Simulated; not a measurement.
## RbHPd (built on the sites of a database entry of LiHPd), mode at q = (0, -0.5, 0) of 614.9i cm⁻¹, pattern of space group no. 51: energy from the parent against largest atomic shift, fitted and tested on a withheld row

System: RbHPd (built on the sites of a database entry of LiHPd), mode at q = (0, -0.5, 0) of 614.9i cm⁻¹, pattern of space group no. 51, 2 Rb, 2 H and 2 Pd in the cell. Cell as run: a = 2.969, b = 5.438, c = 5.938 Å, angles 90.0, 90.0, 90.0°, 6 atoms. From the study “What RbHPd (built on the sites of a database entry of LiHPd) distorts into”.

Method: DFT PBEsol, scalar-relativistic, plane waves, PAW. Settings shared by all rows: cutoff 420 eV. Each path keeps the symmetry of its pattern, so a lower phase may lie along a pattern not tried. A phonon run warned that its eigensolver left some bands unconverged in a pass. The starting cell was built on a prototype and not taken from a measurement, so the phase need not exist.

Computed values, one withheld:

```
largest atomic shift (Å)  energy from the parent (meV/atom)
                       0                               0.00
                    0.04                              -0.38
                    0.08                              -1.48
                    0.14                              -4.34
                    0.22                              -9.78
                    0.32                             -17.64
                    0.45                                  ?
                     0.6                             -23.28
```

Q: Fit the rows given and predict the energy from the parent at largest atomic shift = 0.45 Å.

**Law.** Measured from the parent, where it is zero, the energy is expanded in even powers of the amplitude, as for a mode whose two signs are alike. In symbols, E = c2 u² + c4 u⁴ + c6 u⁶, with energy from the parent in meV/atom.

**Fit.** Least squares on 6 rows gives c2 = -232.156, c4 = 633.154 and c6 = -466.404.

```
largest atomic shift (Å)  computed      fit  computed − fit
                    0.04     -0.38   -0.370          -0.010
                    0.08     -1.48   -1.460          -0.020
                    0.14     -4.34   -4.311          -0.029
                    0.22     -9.78   -9.806           0.026
                    0.32    -17.64  -17.634          -0.006
                     0.6    -23.28  -23.280           0.000
```

The quadratic term is negative, so the parent is unstable along this mode; the fit's minimum lies at u = 0.505 Å, 25.8 meV/atom down.

**Prediction.** At largest atomic shift = 0.45 Å the law predicts -24.921 meV/atom. The computed value is -25.79 meV/atom, 0.869 below the prediction (3.5 % of it). The row lies between fitted rows, so this is an interpolation. The miss is 47 times the rms residual of the fit, 0.019.

So the prediction fails: the law follows the fitted rows but not this one.

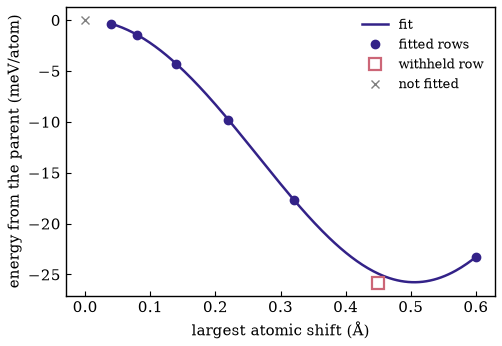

The rows, the fitted law and the withheld row.

Measured cost of this study's runs, whether or not they are used above (PBEsol, RbHPd, cutoff 420 eV), all on 8 threads of Intel Xeon Platinum 8259CL at 2.50GHz (Skylake/Cascade Lake), shared host:

| run | atoms | k-mesh | q-mesh | runs | wall time |
| --- | --- | --- | --- | --- | --- |
| SCF | 3 | 6×6×4 | – | 1 | 0.65 s |
| cell relaxation | 3 | 12×12×8 | – | 1 | 12 s |
| cell relaxation | 3 | 14×14×8 | – | 1 | 3.7 s |
| cell relaxation | 3 | 16×16×8 | – | 1 | 5.5 s |
| DFPT phonons | 3 | 16×16×8 | – | 1 | 26 s |
| DFPT phonons | 3 | 16×16×8 | 4×4×2 | 1 | 7.3 min |
| SCF | 6 | 12×8×6 | – | 8 | 2.6 to 4.5 s each |

[Logs are printed without paths, hosts, clocks, repeated set-up lines and the standing remarks that a program may print on its own settings, such as how far it seeks lower states.]

[Hosts, paths, dates, database ids (printed as entryN), source tags and the programs' standing remarks are cut or masked in the printed files.]
